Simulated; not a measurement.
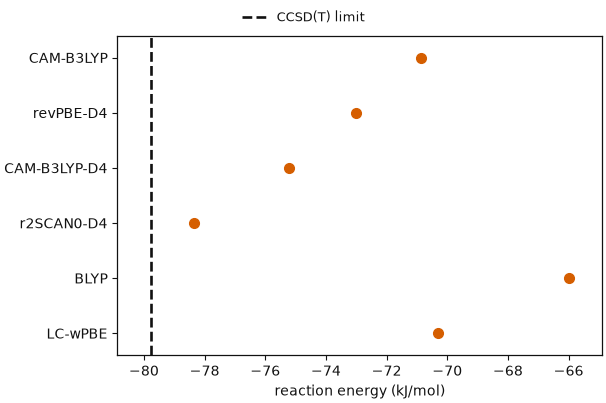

Electronic reaction energy of CH₇BOSi (COB[SiH3]) + C₂H₆S₂ (CCSS) → C₂H₈S₂Si (CCSS[SiH3]) + CH₅BO (BOC) (SMILES in brackets) at several levels (functionals in def2-TZVPP unless a basis is named), isolated molecules at PBE0-D4 triple-zeta geometries, minima by their frequencies, no zero-point or thermal terms. The line is frozen-core CCSD(T) at the basis limit (MP2 extrapolated from triple and quadruple zeta, plus CCSD(T) less MP2 in a smaller set). No dispersion term is added to CAM-B3LYP, BLYP and LC-wPBE. The limit lies 4.0 kJ/mol from CCSD(T)/def2-TZVPP, so the line itself is uncertain by a part of that.

Question: What do zero-point energy and temperature add?

Answer: Zero-point change 4.0 kJ/mol; at 298.15 K and 1 bar the CCSD(T) limit plus thermal terms gives an enthalpy of reaction of −76.3 and a free energy of −73.0 kJ/mol (harmonic PBE0-D4 modes, ideal gas).

Question: Give the values.

Answer:
| level | kJ/mol | less CCSD(T) limit |
| --- | --- | --- |
| CAM-B3LYP | −70.9 | 8.9 |
| revPBE-D4 | −73.0 | 6.8 |
| CAM-B3LYP-D4 | −75.2 | 4.6 |
| r2SCAN0-D4 | −78.3 | 1.4 |
| BLYP | −66.0 | 13.8 |
| LC-wPBE | −70.3 | 9.5 |
| CCSD(T) limit | −79.8 | 0.0 |

Note: one conformer of each flexible molecule.
